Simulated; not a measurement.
# Geometry relaxation of AlBH₄ClOF (part 2 of 2)

Continued. System: AlBH₄ClOF. Method: RKS PBE0-D4/6-31G*. The input holds or restrains some coordinates. It belongs to a series of runs on one base structure; here: pulled along the bonds that form and break, towards end A.

Geometry of the input (Å):
```
B  0.0000  0.0000  0.0000
H  0.0000  0.0000  1.5400
Cl 1.6108  0.0000  -0.9300
F  -1.1431  0.0000  -0.6600
O  0.3597  -1.5824  0.5392
Al -0.5035  -3.0545  0.0327
H  0.2998  -4.3239  -0.3878
H  -2.0631  -3.0751  0.0093
H  0.1909  -0.8399  1.5370
```

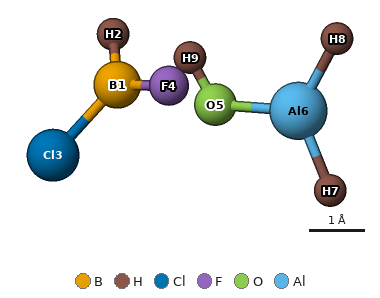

The geometry at step 11 of the log (ball-and-stick view, seen at a tilt; atoms are numbered from 1 in the order of the input).

## Trajectory as extended XYZ, continued
```
9
Properties=species:S:1:pos:R:3:forces:R:3 step=3 energy=-24613.18231
B    -0.0245    0.2448    0.0467    1.2199  -2.2795   0.2824
H    -0.0627    0.3162    1.3524    0.0104   1.3091  -2.1844
Cl    1.5800    0.0339   -0.9140   -1.4819   1.3897   0.7806
F    -1.1404    0.0166   -0.6511    0.5451   0.8160   0.5061
O     0.4154   -1.8153    0.7111   -0.1970   1.0240   1.9102
Al   -0.5137   -3.0749    0.0323   -0.1195  -0.3845   0.1976
H     0.3061   -4.3298   -0.3919    0.2506  -0.2360  -0.2662
H    -2.0729   -3.0717    0.0095   -0.4323   0.1595  -0.0238
H     0.2641   -1.1955    1.4854    0.2048  -1.7983  -1.2025
9
Properties=species:S:1:pos:R:3:forces:R:3 step=4 energy=-24613.61505
B    -0.0335    0.3463    0.0307    1.1284  -2.2579  -1.5942
H    -0.0617    0.4315    1.2117    0.0310   0.9954   0.0414
Cl    1.5463    0.0947   -0.9032   -1.3783   1.1193   0.7751
F    -1.1399    0.0540   -0.6510    0.4180   0.7443   0.3750
O     0.4566   -1.9624    0.8313    0.1618   0.0728   0.3266
Al   -0.5214   -3.1024    0.0401   -0.0483  -0.4368   0.2303
H     0.3138   -4.3414   -0.4143    0.1355  -0.2226  -0.3325
H    -2.0888   -3.0638    0.0063   -0.3083   0.1742  -0.0460
H     0.2801   -1.3322    1.5288   -0.1398  -0.1885   0.2243
9
Properties=species:S:1:pos:R:3:forces:R:3 step=5 energy=-24613.94407
B    -0.0115    0.2572   -0.0073    0.4562  -0.0007  -0.8514
H    -0.0358    0.4885    1.1806    0.0569   0.0980  -0.4929
Cl    1.5339    0.2409   -0.9500   -1.1106   0.1653   0.7021
F    -1.1557    0.1577   -0.6904    0.7715  -0.0752   0.5285
O     0.4851   -2.0880    0.9771   -0.4906   0.8189   0.3140
Al   -0.5263   -3.1721    0.0833    0.2450   0.0119   0.4265
H     0.3193   -4.3798   -0.4681    0.0038  -0.0776  -0.1843
H    -2.1052   -3.0483   -0.0016   -0.0216   0.1247  -0.0050
H     0.2478   -1.3318    1.5568    0.0894  -1.0653  -0.4376
9
Properties=species:S:1:pos:R:3:forces:R:3 step=6 energy=-24614.02724
B     0.0356    0.2584   -0.0596    0.0279  -0.3126  -0.5427
H     0.0387    0.4004    1.1268    0.1001   0.4145  -0.1902
Cl    1.5096    0.4028   -1.0470   -0.6330   0.0229   0.4785
F    -1.1248    0.0535   -0.6810    0.5970   0.0906   0.2636
O     0.4318   -2.0726    1.0348    0.0231   1.0499   0.9928
Al   -0.5016   -3.2160    0.1863   -0.4517  -0.0279  -0.5278
H     0.3096   -4.3613   -0.5476    0.0088  -0.0389   0.0970
H    -2.0658   -2.9434   -0.0125    0.0863  -0.1596   0.1592
H     0.1185   -1.3974    1.6801    0.2417  -1.0388  -0.7304
9
Properties=species:S:1:pos:R:3:forces:R:3 step=7 energy=-24614.09974
B     0.0896    0.2601   -0.0655    0.0830  -0.0681  -0.3768
H     0.0718    0.4232    1.1131    0.0284   0.3199  -0.0420
Cl    1.5467    0.5538   -1.0140   -0.3320  -0.0768   0.2694
F    -1.0381   -0.0187   -0.7087    0.2973  -0.0175   0.1613
O     0.4064   -2.0818    1.0405   -0.1770   0.7946   0.4148
Al   -0.5390   -3.2075    0.1454   -0.1120  -0.0192   0.0458
H     0.2856   -4.3496   -0.5794    0.0106   0.0500  -0.0151
H    -2.1235   -3.0777    0.1239    0.0013  -0.0153   0.0260
H     0.0521   -1.3775    1.6251    0.2005  -0.9675  -0.4834
9
Properties=species:S:1:pos:R:3:forces:R:3 step=8 energy=-24614.12313
B     0.1230    0.2657   -0.0788   -0.0179  -0.1995  -0.1757
H     0.0727    0.4232    1.1004   -0.0222   0.3426  -0.0590
Cl    1.5741    0.6542   -0.9784   -0.1559  -0.0415   0.1058
F    -0.9654   -0.1083   -0.7431    0.2427   0.0510   0.1174
O     0.4026   -2.0783    1.0261   -0.2720   0.8408   0.4476
Al   -0.5674   -3.2042    0.1571   -0.0465  -0.1082  -0.0083
H     0.2574   -4.3093   -0.6216   -0.0036   0.0353  -0.0370
H    -2.1529   -3.1387    0.2254   -0.0184   0.0224   0.0328
H     0.0075   -1.3801    1.5932    0.2937  -0.9428  -0.4238
9
Properties=species:S:1:pos:R:3:forces:R:3 step=9 energy=-24614.12927
B     0.1622    0.2555   -0.1022   -0.2625  -0.2328  -0.1546
H     0.0618    0.4134    1.0745   -0.0661   0.2999  -0.0841
Cl    1.6058    0.7768   -0.9339   -0.1169  -0.0894   0.0064
F    -0.8791   -0.2020   -0.8045    0.4573   0.1539   0.2141
O     0.4001   -2.0808    1.0279   -0.4648   0.8892   0.4712
Al   -0.5978   -3.2031    0.1783   -0.0108  -0.1492  -0.0765
H     0.2237   -4.2479   -0.6903   -0.0673   0.0495  -0.0088
H    -2.1838   -3.1976    0.3562    0.0884   0.0393   0.0219
H    -0.0414   -1.3901    1.5744    0.4427  -0.9604  -0.3896
9
Properties=species:S:1:pos:R:3:forces:R:3 step=10 energy=-24614.15457
B     0.1339    0.2407   -0.1280    0.0777  -0.3528  -0.0847
H    -0.1301    0.3862    1.0253   -0.0377   0.3782  -0.0953
Cl    1.6507    0.8013   -0.7911   -0.1436  -0.0162   0.0759
F    -0.7711   -0.2855   -0.9457    0.0788   0.0870   0.0633
O     0.4407   -2.0807    1.0077   -0.2575   0.7430   0.3955
Al   -0.6038   -3.1917    0.1942   -0.0290   0.1706   0.0779
H     0.1236   -4.1852   -0.7903    0.0305  -0.0497  -0.0589
H    -2.1616   -3.1735    0.5125   -0.0019  -0.0088   0.0093
H     0.0692   -1.3872    1.5957    0.2825  -0.9513  -0.3830
9
Properties=species:S:1:pos:R:3:forces:R:3 step=11 energy=-24614.15626
B     0.1316    0.2328   -0.1316    0.0726  -0.3327  -0.0747
H    -0.1359    0.3795    1.0207   -0.0406   0.3761  -0.0992
Cl    1.6490    0.7967   -0.7902   -0.1410  -0.0212   0.0716
F    -0.7715   -0.2928   -0.9522    0.0876   0.0722   0.0701
O     0.4451   -2.0816    1.0160   -0.2611   0.7562   0.3917
Al   -0.6025   -3.1838    0.1950   -0.0321   0.1492   0.0665
H     0.1235   -4.1743   -0.7948    0.0242  -0.0428  -0.0534
H    -2.1604   -3.1640    0.5139    0.0012  -0.0075   0.0078
H     0.0727   -1.3882    1.6036    0.2894  -0.9494  -0.3804
9
Properties=species:S:1:pos:R:3:forces:R:3 step=12 energy=-24614.17398
B     0.1002    0.1385   -0.1765    0.1358  -0.3749   0.0615
H    -0.2228    0.3032    0.9616   -0.1216   0.4023  -0.2494
Cl    1.6248    0.7513   -0.7691   -0.2313  -0.0453   0.0159
F    -0.7378   -0.4714   -1.0232    0.2221   0.0769   0.2167
O     0.5049   -2.0881    1.1199   -0.4254   0.7808   0.2516
Al   -0.5930   -3.0593    0.1909    0.0647  -0.0175   0.0063
H     0.1034   -4.0142   -0.8742   -0.0702   0.0909   0.0543
H    -2.1461   -3.0392    0.5495    0.0515   0.0231  -0.0256
H     0.1180   -1.3965    1.7015    0.3744  -0.9363  -0.3311
9
Properties=species:S:1:pos:R:3:forces:R:3 step=13 energy=-24614.17439
B     0.1129    0.0497   -0.1769   -0.0663  -0.1093   0.0203
H    -0.2096    0.2693    0.9486   -0.1216   0.2978  -0.1812
Cl    1.5533    0.7741   -0.8340   -0.1418  -0.1514  -0.0194
F    -0.7198   -0.6356   -0.9827    0.3729   0.0070   0.2542
O     0.5274   -2.1136    1.2171   -0.6539   0.8474   0.1022
Al   -0.5811   -3.0010    0.1981    0.0865   0.1269  -0.1193
H     0.1110   -3.9170   -0.9121   -0.0890   0.0866   0.1630
H    -2.1515   -2.9112    0.4805    0.1245  -0.0437   0.0366
H     0.1089   -1.3906    1.7417    0.4888  -1.0612  -0.2563
9
Properties=species:S:1:pos:R:3:forces:R:3 step=14 energy=-24614.20330
B     0.0889    0.0433   -0.1725    0.4743  -0.7141   0.1725
H    -0.2420    0.2547    0.9518   -0.2525   0.5013  -0.3250
Cl    1.5260    0.7538   -0.8504   -0.3652  -0.0441   0.0129
F    -0.6463   -0.8096   -0.9336    0.1367   0.2951   0.0912
O     0.5346   -2.1014    1.2271   -0.6091   0.8650   0.1776
Al   -0.5850   -2.9095    0.1439    0.1160   0.1513   0.1066
H     0.0916   -3.8604   -0.9394   -0.0573   0.0989   0.0722
H    -2.1459   -2.8594    0.4785    0.0817  -0.0220  -0.0056
H     0.1296   -1.3873    1.7750    0.4755  -1.1313  -0.3023
9
Properties=species:S:1:pos:R:3:forces:R:3 step=15 energy=-24614.18077 accepted=F
B     0.1785   -0.0337   -0.1496   -0.0211   0.2844  -0.3891
H    -0.2542    0.2363    0.9376    0.1556   0.1365  -0.4474
Cl    1.4520    0.9168   -0.9215   -0.6286  -0.7042   0.4785
F    -0.5385   -0.8998   -0.9484    0.4644   0.1936   0.4448
O     0.4985   -2.1639    1.2889   -0.3710   1.2498  -0.0253
Al   -0.6122   -2.8491    0.1096    0.0059  -0.0929   0.3010
H     0.0496   -3.8264   -0.9483    0.0000   0.0837  -0.0363
H    -2.1585   -2.8490    0.5035    0.0237   0.0770  -0.1033
H     0.1364   -1.4069    1.8085    0.3711  -1.2280  -0.2229
9
Properties=species:S:1:pos:R:3:forces:R:3 step=16 energy=-24614.23481
B     0.1181   -0.0106   -0.1761    0.4576  -0.1214   0.4098
H    -0.2504    0.2046    0.9366   -0.1161   0.4595  -0.3338
Cl    1.4744    0.8029   -0.8947   -0.2715  -0.1246   0.0815
F    -0.5872   -0.8841   -0.9299   -0.0855  -0.0802  -0.1739
O     0.5345   -2.1251    1.2667   -0.4603   0.9044   0.1554
Al   -0.5987   -2.8464    0.1473    0.0829  -0.1379  -0.0736
H     0.0785   -3.7741   -0.9439   -0.0174   0.0049  -0.0115
H    -2.1569   -2.8329    0.4631   -0.0110   0.0439   0.0594
H     0.1391   -1.4101    1.8112    0.4213  -0.9485  -0.1133
9
Properties=species:S:1:pos:R:3:forces:R:3 step=17 energy=-24614.23742
B     0.1374   -0.0096   -0.1730    0.2480  -0.1706   0.1937
H    -0.2314    0.2064    0.9384   -0.0904   0.4205  -0.3047
Cl    1.4599    0.8435   -0.9111   -0.2554  -0.1849   0.1157
F    -0.5708   -0.8854   -0.9330    0.0643   0.0275  -0.0123
O     0.5190   -2.1299    1.2732   -0.4390   0.9096   0.1534
Al   -0.5993   -2.8628    0.1429    0.0520  -0.0072   0.0229
H     0.0737   -3.7937   -0.9491   -0.0139   0.0157   0.0069
H    -2.1562   -2.8292    0.4743    0.0069   0.0131   0.0138
H     0.1191   -1.4151    1.8178    0.4276  -1.0238  -0.1894
9
Properties=species:S:1:pos:R:3:forces:R:3 step=18 energy=-24614.23532
B     0.1430   -0.0044   -0.1765   -0.1902  -0.5569   0.2577
H    -0.2685    0.1848    0.9238   -0.0121   0.5194  -0.2618
Cl    1.4574    0.8450   -0.8932    0.0127   0.0165  -0.0049
F    -0.5500   -0.8977   -0.9428    0.1382   0.1052  -0.0014
O     0.5278   -2.1314    1.2696   -0.3756   0.9558   0.2324
Al   -0.5959   -2.8516    0.1420   -0.0019  -0.0234  -0.0230
H     0.0574   -3.7905   -0.9521    0.0041  -0.0041  -0.0114
H    -2.1472   -2.8116    0.4928   -0.0183   0.0164   0.0074
H     0.1275   -1.4183    1.8168    0.4431  -1.0291  -0.1949
9
Properties=species:S:1:pos:R:3:forces:R:3 step=19 energy=-24614.23953
B     0.1379   -0.0083   -0.1751    0.0218  -0.3820   0.2399
H    -0.2555    0.1927    0.9294   -0.0667   0.4713  -0.2693
Cl    1.4564    0.8429   -0.8965   -0.0666  -0.0410   0.0303
F    -0.5556   -0.8937   -0.9422    0.0686   0.0444  -0.0117
O     0.5254   -2.1299    1.2698   -0.3967   0.9292   0.2021
Al   -0.5963   -2.8577    0.1430    0.0130  -0.0030  -0.0045
H     0.0636   -3.7923   -0.9520   -0.0050   0.0002   0.0001
H    -2.1498   -2.8127    0.4871   -0.0036   0.0067   0.0073
H     0.1253   -1.4169    1.8169    0.4353  -1.0258  -0.1942
```

## Key numbers

```csv
quantity,value
outcome,converged under the restraints of the input
total energy,−24614.2396 eV
mean-field energy,−24614.0851 eV
"largest force (length of the vector) at the end, held atoms and coordinates included",1.131 eV/Å
hardware,"2 threads of Arm Neoverse V2, 24 GiB of memory available, shared host"
wall time,52 s (CPU time 1.7 min)
peak memory,0.19 GiB
```
